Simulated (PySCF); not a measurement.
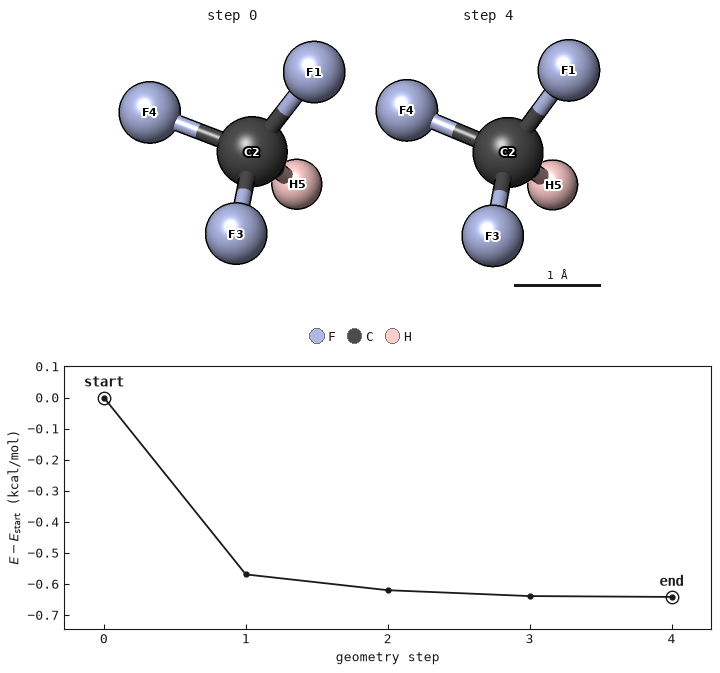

First and last geometry of a relaxation of CHF₃, with the history of the run. The picture is a ball-and-stick view, seen at a tilt.

The start comes from GFN2-xTB. Its atoms were then displaced at random by about 0.01 Å.

These are results of PBE0-D3(BJ)/def2-SVP geometry optimisation, gas phase in PySCF 2.14.0, density-fitted response routines, not measurements. 

Q: What do the curves and the structures tell?

A: It converged. The largest move after the best rigid fit is that of F3, 0.028 Å. Largest moves by element: F 0.028 Å, C 0.012 Å, H 0.008 Å. Among the contacts that change: C2–F3 1.317 → 1.327 Å, C2–H5 1.096 → 1.103 Å. Among the angles between lasting bonds that change: F1–C2–F4 111.2° → 108.6°. Over 4 geometry steps the energy falls by 0.64 kcal/mol.

The PBE0-D3(BJ)/def2-SVP geometry optimisation behind this (5 atoms in its input) took 4.4 s (wall time) on one thread of Arm Neoverse V2, with a peak memory of 0.28 GiB. The host was shared with other jobs.
